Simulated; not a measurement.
# CaW2: from a guess to a relaxed structure

Where does this trial cell of CaW2 go when cell and atoms are let free?

Program: an electronic-structure code. Level of theory: DFT PBE, scalar-relativistic, plane waves, PAW. These are calculated values, not measurements.

**1. The system as given**

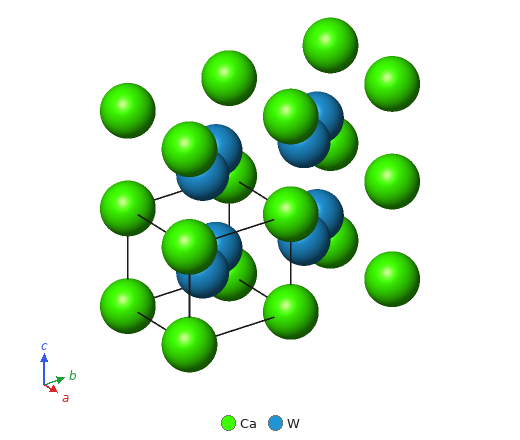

Start, viewed slightly off an axis; calcium green, tungsten blue. 1×2×2 cells are drawn. Atoms on the faces are drawn again on the opposite ones.

Coordinates:

```cif
data_structure
_symmetry_space_group_name_H-M 'P 1'
_symmetry_Int_Tables_number 1
_cell_length_a 5.1853
_cell_length_b 5.1853
_cell_length_c 3.1786
_cell_angle_alpha 90.000
_cell_angle_beta 90.000
_cell_angle_gamma 120.000
_cell_volume 74.01
loop_
_atom_site_label
_atom_site_type_symbol
_atom_site_fract_x
_atom_site_fract_y
_atom_site_fract_z
_atom_site_occupancy
Ca1 Ca 0.00000 0.00000 0.00000 1
W1 W 0.33333 0.66667 0.50000 1
W2 W 0.66667 0.33333 0.50000 1
```

Recipe of the guess: ordered superstructure of omega (P6/mmm, No. 191). Lengths come from tabulated atomic sizes and are only a guess.

**2. The guess as it stands, on a coarse mesh**

input.yaml reads:

```yaml
crystal:
  lattice:
    - [5.18531588, 0.0, 0.0]
    - [-2.59265794, 4.49061528, 0.0]
    - [0.0, 0.0, 3.17859863]
  atoms:
    - { symbol: Ca, position: [0.0, 0.0, 0.0] }
    - { symbol: W, position: [0.33333333, 0.66666667, 0.5] }
    - { symbol: W, position: [0.66666667, 0.33333333, 0.5] }
basis:
  ecutwfc: 420
kpoints:
  mp_grid: { grid: [6, 6, 6] }
hamiltonian:
  xc: pbe
scf:
  occupations: { method: gaussian, width: 0.1 }
  lower_state_search: "off"
output:
  forces: true
  stress: true
  eigenvalues: true
```

Run with:

```bash
$ dft run input.yaml --threads 1 --pin off --max-ram 2048MiB --backend cpu --events-out ev --progress --plain --runs-dir out
```

What it wrote (excerpt; [...] marks lines left out):

```text
[...]
SCF converged after 7 iterations
Free energy (F): -22582.190091 eV
[...]
E sigma→0 (E₀):  -22582.176805 eV
Entropy (-TS):   -0.026572 eV (-8.857 meV/atom)
Fermi energy:    11.852833 eV
[...]
--- Forces (eV/Å), atoms counted from 1 ---
  atom   1  Ca     0.00000000     0.00000000    -0.00000000
  atom   2  W      0.00000000     0.00000000    -0.00000000
  atom   3  W     -0.00000000    -0.00000000     0.00000000
[...]
--- Stress (GPa, compression-positive) ---
      -19.766324       0.000000       0.000000
       -0.000000     -19.766324       0.000000
        0.000000       0.000000     -18.308562
  P = ⅓ Tr σ = -19.2804 GPa (-192.804 kbar)
--- Band table (eV; the first three rows and the last of 28) ---
  k-point 0: bands = ["-62.4332", "-62.4068", "-28.4390", "-26.6144", "-26.6126", "-26.6126", "-26.5675", "-26.3729", "-26.3729", "-9.4687", "-9.4687", "-9.2741", "5.4317", "9.3678", "9.7525", "10.6599", "10.6599", "10.7858", "10.7858", "12.4497", "12.4497", "13.6099", "13.6099"]
[...]
```

Run time: 2.4 s. Hardware: 1 thread of Arm Neoverse V2, shared host; peak memory 0.34 GiB.

From the probe: pressure -19.3 GPa, largest force 0.00 eV/Å, gap on this mesh none (metal). A guess like this is first relaxed loosely on the coarse mesh.

(Part 1 of 3 ends here.)
